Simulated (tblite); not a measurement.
## Relaxed scan of C3H11NSSi2

The run: relaxed scan of C3H11NSSi2. Method and program: GFN2-xTB relaxed scan under a harmonic restraint, gas phase (tblite 0.8.0).

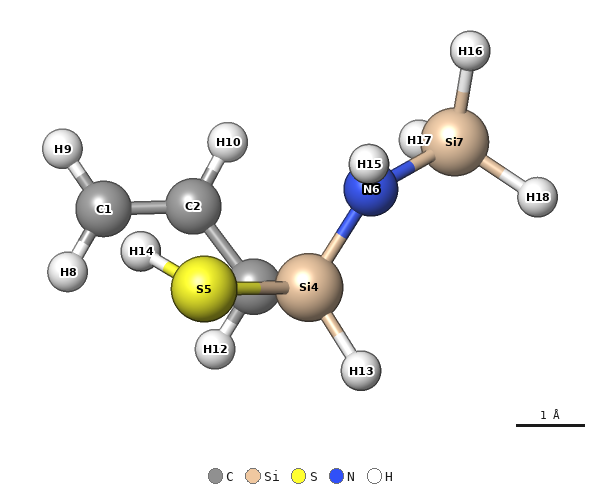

Figure 1. The input geometry (ball-and-stick view, seen at a tilt; atoms are numbered from 1 in the order of the input).

Summary

| quantity | value |
| --- | --- |
| outcome | converged |
| hardware | 1 CPU thread, shared host |
| wall time | 4.9 s |
| peak memory | 0.2 GiB |

Input file
```
{"job": {"xc": "GFN2-xTB", "basis": "xTB", "coordinate": [["d", [3, 2], 1], ["d", [3, 0], -1]], "kind": "drive"}, "charge": 0, "multiplicity": 1}
C      2.606490    -0.483034     0.715520
C      1.287230    -0.543850     0.788122
C      0.426953    -1.294287    -0.164370
Si    -0.376200    -0.108145    -1.425115
S      1.172614     0.945623    -2.486635
N     -1.320491     1.071142    -0.592580
Si    -2.575364     0.846470     0.592065
H      3.159187    -1.032569    -0.030535
H      3.191725     0.097278     1.408242
H      0.758181     0.016372     1.547913
H     -0.368032    -1.808583     0.372537
H      1.014829    -2.042972    -0.695192
H     -1.113605    -0.845354    -2.448853
H      2.088006     0.822529    -1.535878
H     -1.295980     1.989963    -1.007404
H     -2.830942     2.177450     1.137120
H     -2.058379    -0.076548     1.600827
H     -3.774980     0.274834    -0.026700
```

The first line tells a small driver script what to run in tblite; the rest is the geometry in Å.

Command:
```bash
OMP_NUM_THREADS=1 python <driver script> task.json out
```

Log
```
point  coordinate     E/eV
  0     -1.629     -590.38370
  1     -1.479     -590.33984
  2     -1.325     -590.27048
  3     -1.172     -590.17316
  4     -1.024     -590.04045
  5     -0.872     -589.93697
  6     -0.725     -589.80000
  7     -0.579     -589.55615
  8     -0.429     -589.26030
  9     -0.270     -588.91652
 10      0.005     -588.71700
```

Hardware used: one thread of Arm Neoverse V1. The machine was shared with other jobs.
